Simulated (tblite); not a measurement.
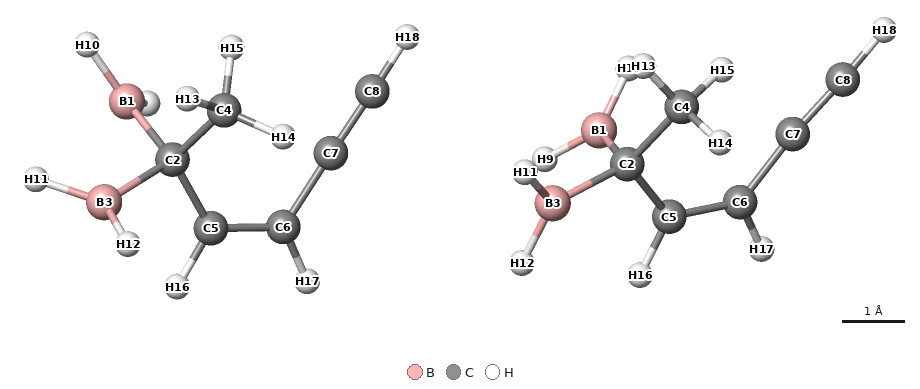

Two geometries of C₆H₁₀B₂, drawn at one scale. One is the start of a relaxation, the other its converged end. A ball-and-stick model, seen at a tilt.

Theory: tblite 0.8.0, GFN2-xTB geometry optimisation, gas phase. 

### Which one is relaxed?

The right one is the relaxed one. The energy falls by 22.2 kcal/mol in 194 geometry steps. The largest move after the best rigid fit is that of H12, 1.62 Å. Largest moves by element: H 1.62 Å, B 0.52 Å, C 0.41 Å. Among the contacts that change: B1–C5 2.492 → 1.860 Å, C2–B3 1.601 → 1.539 Å, C4–H13 1.139 → 1.087 Å, C5–C6 1.313 → 1.359 Å. Bond angles that change, for instance: B1–C2–C5 110.1° → 73.3°, B3–C2–C4 105.8° → 117.7°, B3–C2–C5 104.3° → 115.9°. Cost: 3.8 s on 1 thread of Intel(R) Xeon(R) Processor @ 2.50GHz, on a shared host.
